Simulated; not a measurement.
# SiGeO4: a closer look at a trial structure

Aim: for this structure of SiGeO4, compute bands, density of states and charges, tighten the relaxation and test it by its phonons.

Computed with an electronic-structure code (DFT PBE, scalar-relativistic, plane waves, PAW, unless a step's input says otherwise).

2 further runs of the same task are left out: 1 that didn't finish, 1 set aside as unsound or not needed.

## (1) The system as given

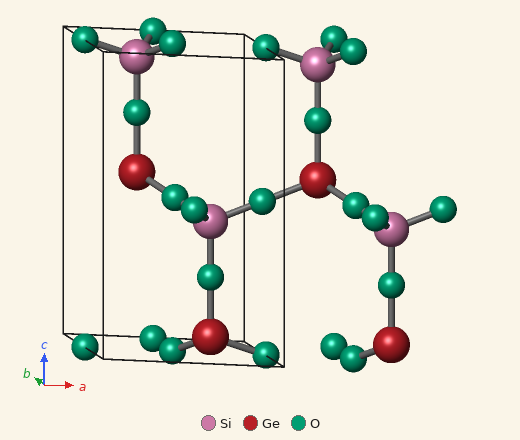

The starting structure, seen slightly off an axis (silicon pink, germanium red, oxygen teal). 2×1×1 cells are drawn.

Coordinates:

```cif
data_structure
_symmetry_space_group_name_H-M 'P 1'
_symmetry_Int_Tables_number 1
_cell_length_a 5.4661
_cell_length_b 5.4661
_cell_length_c 8.9224
_cell_angle_alpha 90.000
_cell_angle_beta 90.000
_cell_angle_gamma 120.000
_cell_volume 230.87
loop_
_atom_site_label
_atom_site_type_symbol
_atom_site_fract_x
_atom_site_fract_y
_atom_site_fract_z
_atom_site_occupancy
Si1 Si 0.33333 0.66667 0.93753 1
Si2 Si 0.66667 0.33333 0.43753 1
Ge1 Ge 0.66667 0.33333 0.06241 1
Ge2 Ge 0.33333 0.66667 0.56241 1
O1 O 0.01143 0.50571 0.99789 1
O2 O 0.49429 0.50571 0.99789 1
O3 O 0.49429 0.98857 0.99789 1
O4 O 0.33333 0.66667 0.75638 1
O5 O 0.66667 0.33333 0.25638 1
O6 O 0.50571 0.01143 0.49789 1
O7 O 0.50571 0.49429 0.49789 1
O8 O 0.98857 0.49429 0.49789 1
```

The cell was relaxed beforehand at this level, from a generated guess; it is a trial structure. At a tolerance of 0.02 Å it has space group P6_3mc (No. 186); it has 19.24 Å³/atom, an uncorrected energy of -2.11 eV/atom over the elements.

## (2) Static run: bands, density of states and charges

The input, input.yaml:

```yaml
crystal:
  lattice:
    - [5.4661036551, 0.0, 0.0]
    - [-2.7330518276, 4.7337846251, 0.0]
    - [0.0, 0.0, 8.9224259883]
  atoms:
    - { symbol: Si, position: [0.3333333333, 0.6666666667, 0.9375276256] }
    - { symbol: Si, position: [0.6666666667, 0.3333333333, 0.4375276256] }
    - { symbol: Ge, position: [0.6666666667, 0.3333333333, 0.0624101372] }
    - { symbol: Ge, position: [0.3333333333, 0.6666666667, 0.5624101372] }
    - { symbol: O, position: [0.0114261643, 0.5057130822, 0.9978938906] }
    - { symbol: O, position: [0.4942869178, 0.5057130822, 0.9978938906] }
    - { symbol: O, position: [0.4942869178, 0.9885738357, 0.9978938906] }
    - { symbol: O, position: [0.3333333333, 0.6666666667, 0.7563805553] }
    - { symbol: O, position: [0.6666666667, 0.3333333333, 0.2563805553] }
    - { symbol: O, position: [0.5057130822, 0.0114261643, 0.4978938906] }
    - { symbol: O, position: [0.5057130822, 0.4942869178, 0.4978938906] }
    - { symbol: O, position: [0.9885738357, 0.4942869178, 0.4978938906] }
basis:
  ecutwfc: 420
kpoints:
  mp_grid: { grid: [6, 6, 4] }
  band_path:
    path:
      - [[0.0, 0.0, 0.0], [0.5, 0.0, 0.0], [0.33333333, 0.33333333, 0.0], [0.0, 0.0, 0.0], [0.0, 0.0, 0.5], [0.5, 0.0, 0.5], [0.33333333, 0.33333333, 0.5], [0.0, 0.0, 0.5]]
      - [[0.5, 0.0, 0.5], [0.5, 0.0, 0.0]]
      - [[0.33333333, 0.33333333, 0.5], [0.33333333, 0.33333333, 0.0]]
    npoints: 10
hamiltonian:
  xc: pbe
scf:
  occupations: { method: gaussian, width: 0.02 }
  n_extra_bands: 30
output:
  forces: true
  stress: true
  eigenvalues: true
  populations: true
  dos: { projected: true, de: 0.02, nscf_kmesh: { grid: [9, 9, 6] } }
  bader: false
  write_density: true
  write_potential: true
  elf: true
  volumetric_format: npy
```

The run is started by

```
dft run input.yaml --threads 1 --pin off --max-ram 2560MiB --backend cpu --events-out ev --progress --plain --runs-dir out
```

The program printed:

```text
Warning: RAYON_NUM_THREADS=1 ignored (pool sized by the plan → 1); use --threads N
scf.n_extra_bands = 30 over 42 filled bands (N_el = 84.0): the run solves 72 bands
Engine: dft, aarch64-unknown-linux-gnu
Pseudopotentials: kind: paw
Pseudopotential: Si, paw, valence charge 4, recommended cutoff 420 eV (normal), Si.paw
Pseudopotential: Ge, paw, valence charge 14, recommended cutoff 420 eV (normal), Ge.paw
Pseudopotential: O, paw, valence charge 6, recommended cutoff 420 eV (normal), O.paw
Functional definition: PBE
  parameter kappa = 0.804
  parameter beta = 0.06672455060314922
  exchange = pbe_x(kappa = kappa, mu = beta*pi^2/3)
  correlation = pbe_c(beta = beta)
Crystal: 12 atoms, lattice volume = 230.871 Å³
Basis set: ecut = 420 eV, 4523 PW (Γ), exchange–correlation on 80×80×120 points (8 copies of the dense FFT grid, shifted against one another)
Bands: 72, of which v1, the nominal top of the filled ones, is band 42 counted from 1 (41 counted from 0)
Symmetry: 12 space group operations
Space group: P63mc (ITA 186), of the structure as read, at distance tolerance 6.1e-5 Å
k-points: 21 of 144 (time reversal used)
Non-local potential: Si, projectors of the file, l = 0: 2, l = 1: 2, l = 2: 2
Non-local potential: Ge, projectors of the file, l = 0: 2, l = 1: 2, l = 2: 3, l = 3: 1
Non-local potential: O, projectors of the file, l = 0: 2, l = 1: 2, l = 2: 1
PAW form: soft (Blöchl's): semilocal exchange-correlation on the pseudo side does not see the compensation charge
PAW one-centre angular grid: Si, 110 points (default); XC on 64 Gauss nodes
PAW one-centre angular grid: Ge, 590 points (default); XC on 64 Gauss nodes
PAW one-centre angular grid: O, 110 points (default); XC on 64 Gauss nodes
Initial density: superposition of atomic densities (neutral atoms: chi_scale 0, normalization atom), corrected by the library's trained network
Initial wavefunctions: pseudopotential atomic-orbital guess
Functional: x = pbe(κ = 0.804, μ = 0.2195149727645171), c = pbe(β = 0.06672455060314922)
SCF iter   1: F=—  HF=-14406.637985 eV  |F-HF|=—  |Δ(HF+E_count)|=         —  Δρ=2.02e-3  dr2=8.73e-3  ethr=1.77e-3  ⟨swp⟩=6.0  Hψ=6932  notcnv=0  defer=199
preconditioner: auto → Resta (q_TF=auto, 2.305 Å⁻¹)  ε∞=2.0  [insulator: Δε(μ)=4.028 eV  Ē_g=22.083 eV  σ=0.020 eV  W_gap=1.00  n_scr=42 (ndim 8)  ℏωp=22.4 eV  f_vac=0.381  D(μ)=0.00/eV (n_scr^D=0)  ε∞_Penn≈2.0  vacuum switching on, ρ_ref=3.5e-2 e/Å³]
SCF iter   2: F=—  HF=-14406.638756 eV  |F-HF|=—  |Δ(HF+E_count)|=   7.70e-4  Δρ=6.77e-4  dr2=8.27e-4  ethr=1.04e-5  ⟨swp⟩=2.1  Hψ=2335  notcnv=0  defer=513
SCF iter   3: F=—  HF=-14406.638853 eV  |F-HF|=—  |Δ(HF+E_count)|=   9.76e-5  Δρ=2.56e-4  dr2=9.01e-5  ethr=9.84e-7  ⟨swp⟩=2.0  Hψ=1619  notcnv=0  defer=513
SCF iter   4: F=—  HF=-14406.638445 eV  |F-HF|=—  |Δ(HF+E_count)|=   4.08e-4  Δρ=8.55e-5  dr2=5.92e-6  ethr=1.07e-7  ⟨swp⟩=2.1  Hψ=1746  notcnv=0  defer=513
SCF iter   5: F=—  HF=-14406.638457 eV  |F-HF|=—  |Δ(HF+E_count)|=   1.19e-5  Δρ=2.18e-5  dr2=8.58e-7  ethr=7.05e-9  ⟨swp⟩=2.0  Hψ=1881  notcnv=0  defer=513
SCF iter   6: F=-14406.638457 eV  HF=-14406.638457 eV  |F-HF|=2.52e-8  |Δ(HF+E_count)|=   1.52e-7  Δρ=6.45e-6  dr2=6.62e-8  ethr=1.19e-10  ⟨swp⟩=17.4  Hψ=13331  notcnv=0
SCF 1 converged in 6 iterations: F = -14406.638457 eV  dr2 = 6.62e-8
NSCF: frozen V_eff on 93 k-points
NSCF: frozen V_eff on 48 k-points
WARN: The input density's exchange-correlation potential varies sharply where the density is thin. Do not read a vacuum level from v_tot or v_xc, or from such a field of the output density. On a cell that repeats whose density bears no net charge and no dipole along the vacuum's axis use v_es (v_loc + v_h of the components); under efield.dipole_correction with no amplitude use v_es + v_field, which holds any external_charges[].barrier, or the levels of the report's work_function block, which leave it out; under a non-zero efield.amplitude the vacuum is tilted and has no level; on a cell that repeats and bears such a dipole with no correction it is tilted too, and efield.dipole_correction with no amplitude gives each side of its ramp a level where efield: is served; in a cell that repeats whose density bears a net charge (total_charge, or a fill off its count) it is curved and has none; of a slab under crystal.periodic whose density bears no net charge use v_es, which has a level on each side, short of where the two are joined; of another it falls or rises all the way out and has none; of a slab beside external_charges read slab_vacuum_level instead, which it has where they leave it neutral. The grid or the basis barely resolves most such structure, and the values can differ between equally converged runs; as a rule a tighter scf.convergence.dr2_threshold does not remove it. Where the density itself ripples (under the LDA too) a higher basis.ecutwfc lessens it. The files hold the spikes' plane waves up to the density's cutoff. Files: v_tot and the like, and their columns of v_z.tsv (output.write_potential); v_xc and the like, and their columns of v_comp_z.tsv (output.write_potential_components); where files of the output density stand in their place, no point of their own thin density is over the threshold below, and this is of outcome.potential() and, of a run that writes arrays (npy), the arrays of these names. Measured: with its Gaussian average of σ = 0.25 Å subtracted twice, the exchange-correlation potential is over 0.1 eV at 1146 of the grid points where the equally averaged density (valence and model cores) is under 1e-3 e/Å³, and 2.20 eV at the most among them, at an averaged density of 5.1e-4 e/Å³. See output.write_potential in the manual, Limitations
SCF converged after 6 iterations
Free energy (F): -14406.638457 eV
Harris-Foulkes:  -14406.638457 eV  (|F-HF|=2.52e-8)
Internal energy: -14406.638457 eV  (E = F + TS)
E sigma→0 (E₀):  -14406.638457 eV
Fermi energy:    1.985932 eV
--- Per-component energies (eV) ---
  E_band       = -899.038516
  E_kinetic    = 1727.083050
  E_local      = -12312.801659  (includes V_loc(G=0)·N_el)
  E_nonlocal   = 1287.413556
  E_hartree    = 5160.739088
  E_xc         = -847.120217
  E_vxc        = -970.651605  (∫ρ·V_xc dr)
  E_paw        = -6353.788418  (= ΣΔE_a)
  E_vpaw       = -951.590670  (= ΣTr[D̂ρ^β])
  E_aug_tail   = 0.021118  (compensation charges beyond the density's cutoff)
  E_ewald      = -3068.184975
  E_smearing   = -0.000000  (= −TS)
  E_closure    = 0.000000  (closes the sum)
  Σ components = -14406.638457   (vs F -14406.638457, Δ=0.00e0)
--- Forces (eV/Å), atoms counted from 1 ---
  atom   1  Si     0.00000000    -0.00000000    -0.00345398
  atom   2  Si     0.00000000     0.00000000    -0.00345398
  atom   3  Ge     0.00000000     0.00000000    -0.00217363
  atom   4  Ge     0.00000000    -0.00000000    -0.00217363
  atom   5  O      0.00014122     0.00008153     0.00160870
  atom   6  O     -0.00014122     0.00008153     0.00160870
  atom   7  O      0.00000000    -0.00016307     0.00160870
  atom   8  O      0.00000000    -0.00000000     0.00085807
  atom   9  O     -0.00000000     0.00000000     0.00085807
  atom  10  O     -0.00000000     0.00016307     0.00160870
  atom  11  O      0.00014122    -0.00008153     0.00160870
  atom  12  O     -0.00014122    -0.00008153     0.00160870
  max |Σ_I F_I| component: 1.13e-4 eV/Å
--- Stress (GPa, compression-positive) ---
        0.010999      -0.000000      -0.000000
        0.000000       0.010999       0.000000
       -0.000000       0.000000       0.010988
  P = ⅓ Tr σ = 0.0110 GPa (0.110 kbar)
--- Band table (eV; the first three rows and the last of 21) ---
  k-point 0: bands = ["-23.6812", "-23.6756", "-23.6751", "-23.6751", "-23.6747", "-23.6747", "-23.3944", "-23.3944", "-23.3943", "-23.3943", "-19.0201", "-18.5914", "-17.5707", "-16.8748", "-16.8748", "-16.8634", "-16.8626", "-16.8626", "-10.2067", "-9.0277", "-6.3036", "-5.5138", "-5.5138", "-5.5064", "-5.2664", "-5.2664", "-2.6217", "-2.0392", "-2.0392", "-1.8247", "-1.8247", "-1.6934", "-1.6934", "-1.5556", "-1.5556", "-1.5296", "-0.6725", "-0.6725", "-0.0497", "-0.0497", "-0.0377", "-0.0324", "4.0043", "5.5238", "6.8761", "7.7182", "8.0374", "8.4015", "8.4015", "8.8453", "9.4826", "9.4826", "9.8722", "10.9425", "11.5140", "11.5140", "11.6277", "11.6277", "12.0388", "12.3906", "12.3906", "12.6583", "12.9701", "13.4059", "14.0241", "14.0241", "14.8964", "14.8964", "14.9594", "14.9594", "15.6768", "15.9273"]
  k-point 1: bands = ["-23.6804", "-23.6764", "-23.6750", "-23.6750", "-23.6748", "-23.6748", "-23.3944", "-23.3944", "-23.3943", "-23.3943", "-18.9741", "-18.6815", "-17.4428", "-16.9536", "-16.8730", "-16.8730", "-16.8643", "-16.8643", "-10.0598", "-9.2402", "-6.1388", "-5.5898", "-5.4798", "-5.4798", "-5.3051", "-5.3051", "-2.4877", "-2.0206", "-2.0206", "-1.8862", "-1.8862", "-1.7204", "-1.6418", "-1.6418", "-1.5624", "-1.5624", "-0.5834", "-0.5834", "-0.1431", "-0.1431", "-0.0369", "-0.0332", "4.2355", "5.2966", "6.9911", "7.5472", "8.1736", "8.5534", "8.5534", "9.0616", "9.3184", "9.3184", "9.5617", "10.6516", "11.4808", "11.4808", "11.5903", "11.5903", "12.3605", "12.6156", "12.6156", "12.7797", "13.2300", "13.4273", "13.6652", "13.6652", "14.8862", "14.9825", "14.9825", "15.1275", "15.1275", "15.1897"]
  k-point 2: bands = ["-23.6784", "-23.6784", "-23.6749", "-23.6749", "-23.6749", "-23.6749", "-23.3944", "-23.3944", "-23.3944", "-23.3944", "-18.8468", "-18.8468", "-17.1824", "-17.1824", "-16.8687", "-16.8687", "-16.8687", "-16.8687", "-9.6796", "-9.6796", "-5.8270", "-5.8270", "-5.3948", "-5.3948", "-5.3948", "-5.3948", "-2.1313", "-2.1313", "-1.9668", "-1.9668", "-1.9668", "-1.9668", "-1.5881", "-1.5881", "-1.5881", "-1.5881", "-0.3653", "-0.3653", "-0.3653", "-0.3653", "-0.0349", "-0.0349", "4.7683", "4.7683", "7.2580", "7.2580", "8.6043", "8.6043", "8.9289", "8.9289", "8.9289", "8.9289", "10.0155", "10.0155", "11.5103", "11.5103", "11.5103", "11.5103", "12.7093", "12.7093", "13.0965", "13.0965", "13.0965", "13.0965", "13.6694", "13.6694", "14.4054", "14.4054", "15.1464", "15.1464", "15.1464", "15.1464"]
  k-point 20: bands = ["-23.6826", "-23.6826", "-23.6747", "-23.6747", "-23.6742", "-23.6742", "-23.3943", "-23.3943", "-23.3943", "-23.3943", "-18.3642", "-18.3642", "-17.8515", "-17.8515", "-16.8850", "-16.8850", "-16.8783", "-16.8783", "-8.4900", "-8.4900", "-6.9404", "-6.9404", "-5.1294", "-5.1294", "-5.0489", "-5.0489", "-2.5099", "-2.5099", "-2.3415", "-2.3415", "-1.9268", "-1.9268", "-1.6668", "-1.6668", "-1.4542", "-1.4542", "-0.9337", "-0.9337", "-0.5108", "-0.5108", "-0.4336", "-0.4336", "6.1992", "6.1992", "8.1197", "8.1197", "8.2287", "8.2287", "9.7216", "9.7216", "9.8998", "9.8998", "10.2820", "10.2820", "11.2561", "11.2561", "11.4706", "11.4706", "12.2435", "12.2435", "12.5824", "12.5824", "12.9160", "12.9160", "13.1517", "13.1517", "14.9576", "14.9576", "15.4371", "15.4371", "15.5460", "15.5460"]
--- Löwdin populations: 12 sites ---
  site symbol       q [e]
     0     Si      2.2061
     1     Si      2.2061
     2     Ge     12.2871
     3     Ge     12.2871
     4      O      6.7899
     5      O      6.7899
     6      O      6.7899
     7      O      6.7895
     8      O      6.7895
     9      O      6.7899
    10      O      6.7899
    11      O      6.7899
  spilling = 0.008277 (of n_electrons = 84.000000)
```

Wall time 3.6 min (1 thread of Arm Neoverse V1, shared host); peak memory 1 GiB.

Site by site:

| atom | Löwdin electrons |
| --- | --- |
| Si1 | 2.21 |
| Si2 | 2.21 |
| Ge3 | 12.29 |
| Ge4 | 12.29 |
| O5 | 6.79 |
| O6 | 6.79 |
| O7 | 6.79 |
| O8 | 6.79 |
| O9 | 6.79 |
| O10 | 6.79 |
| O11 | 6.79 |
| O12 | 6.79 |

The Löwdin counts miss 0.70 of the 84 electrons, which the atomic orbitals do not span, so they are no charges.

From bands.tsv, the levels nearest the gap at the path's corners, in eV from the valence-band top:

```tsv
point	band 39	band 40	band 41	band 42	band 43	band 44	band 45	band 46
Γ	-0.02	-0.02	-0.01	0.00	4.04	5.56	6.91	7.75
M	-0.66	-0.65	-0.44	-0.01	5.69	6.48	7.51	8.24
K	-0.74	-0.58	-0.58	-0.14	6.32	6.32	7.95	8.47
Γ	-0.02	-0.02	-0.01	0.00	4.04	5.56	6.91	7.75
A	-0.33	-0.33	0.00	0.00	4.80	4.80	7.29	7.29
L	-0.55	-0.55	-0.24	-0.24	5.98	5.98	7.74	7.74
H	-0.48	-0.48	-0.40	-0.40	6.23	6.23	8.15	8.15
A	-0.33	-0.33	0.00	0.00	4.80	4.80	7.29	7.29
L	-0.55	-0.55	-0.24	-0.24	5.98	5.98	7.74	7.74
M	-0.66	-0.65	-0.44	-0.01	5.69	6.48	7.51	8.24
H	-0.48	-0.48	-0.40	-0.40	6.23	6.23	8.15	8.15
K	-0.74	-0.58	-0.58	-0.14	6.32	6.32	7.95	8.47
```

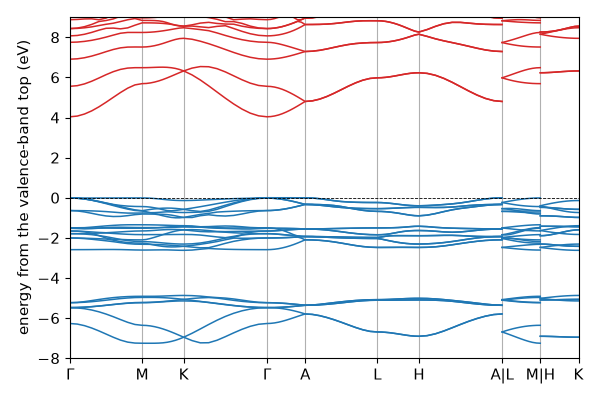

Bands along the path; filled bands blue, empty bands red. Deeper bands lie below the window drawn.

States per cell in windows of 1 eV, from dos.tsv and pdos.tsv (zero at the valence-band top):

```csv
from,to,total,Si 3p,Ge 4p,O 2p
-7,-6,2.89,0.11,0.26,2.03
-6,-5,7.26,0.68,0.89,5.54
-5,-4,1.30,0.11,0.16,1.01
-4,-3,0.00,0.00,0.00,0.00
-3,-2,7.52,0.40,0.27,6.49
-2,-1,12.49,0.33,0.14,11.65
-1,0,11.82,0.03,0.14,11.49
0,1,0.17,0.00,0.00,0.17
1,2,0.00,0.00,0.00,0.00
2,3,0.00,0.00,0.00,0.00
3,4,0.00,0.00,0.00,0.00
4,5,0.44,0.02,0.01,0.04
5,6,2.05,0.17,0.10,0.29
6,7,1.53,0.17,0.05,0.28
7,8,3.10,0.19,1.04,0.28
8,9,5.68,0.84,1.90,0.40
9,10,7.32,1.39,2.30,0.69
```

Below -7 eV lie 41 or so more states.

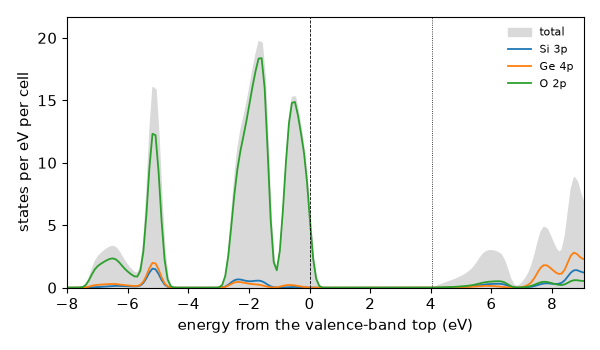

Total and projected density of states, smoothed over about 0.40 eV. The dotted line marks the lowest empty level found on the path.

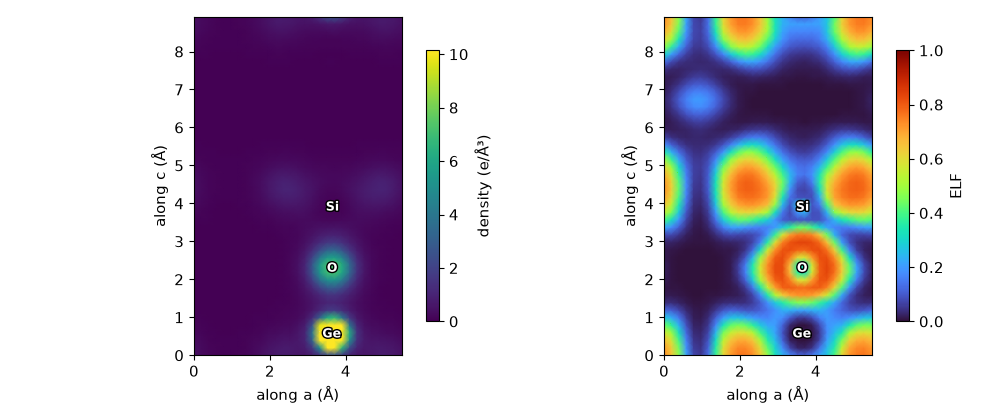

Density (left) and ELF (right) in a lattice plane of the grid's cell (edges 5.47 and 8.92 Å, at 0.333 of the third edge), which holds Si and Ge and O. Only atoms in the plane are labelled; the density scale stops at 10.14 e/Å³. Both are smooth fields of the valence electrons: close to the nuclei they are not physical.

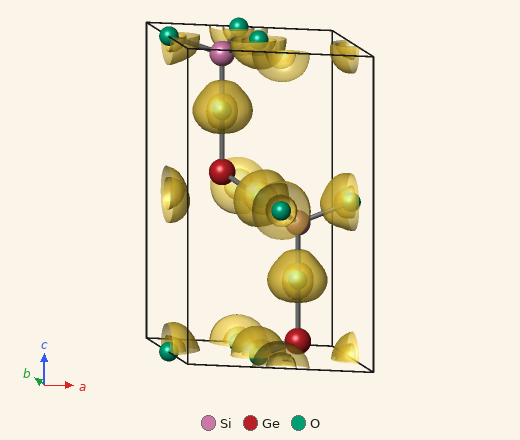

Surface of ELF = 0.78, drawn in one cell.

Outside the cores ELF peaks at 0.84 in the shell around O, 0.6 Å from O; 0.84 beside O, off the lines to its neighbours, 0.6 Å from O; 0.84 on the O–Si line, 0.7 Å from O.

[end of part 1 of 3]
